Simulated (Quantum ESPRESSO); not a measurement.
# Pair distribution of amorphous HgSe₀.₂₄S₀.₇₆

Amorphous HgSe₀.₂₄S₀.₇₆ at 7.67 g/cm³. 66 atoms were held at 2500 K as a melt, then quenched to 500 K at 300 K/ps, with the Stillinger–Weber potential of Zhou and co-workers (2013), and the energy was minimised. The density was set from the start. g(r) compares the number of pairs at each distance with that of a uniform spread of atoms, here smoothed by 0.09 Å. Other pairs aren't drawn.

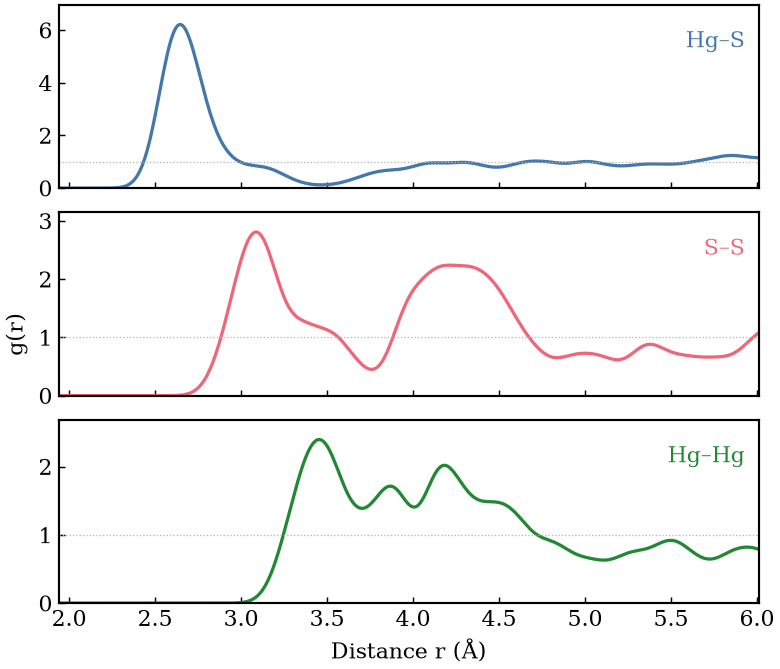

g(r) of Hg–S peaks at 2.6 Å. Counted to 3.5 Å, a Hg atom has 3.1 S neighbours on average. Its Se neighbours aren't counted here. Beyond 6.0 Å, half the width of the box, the cell's own copies would show.

Unless a measurement is named, the values are calculated.

Run time: 11 min on 4 MPI ranks of Arm Neoverse V2, shared host (Quantum ESPRESSO's pw.x, SCF, PBE, Hg33Se8S25, 66 atoms, k-mesh 1×1×1).

[This study's Quantum ESPRESSO runs used version 7.5.]
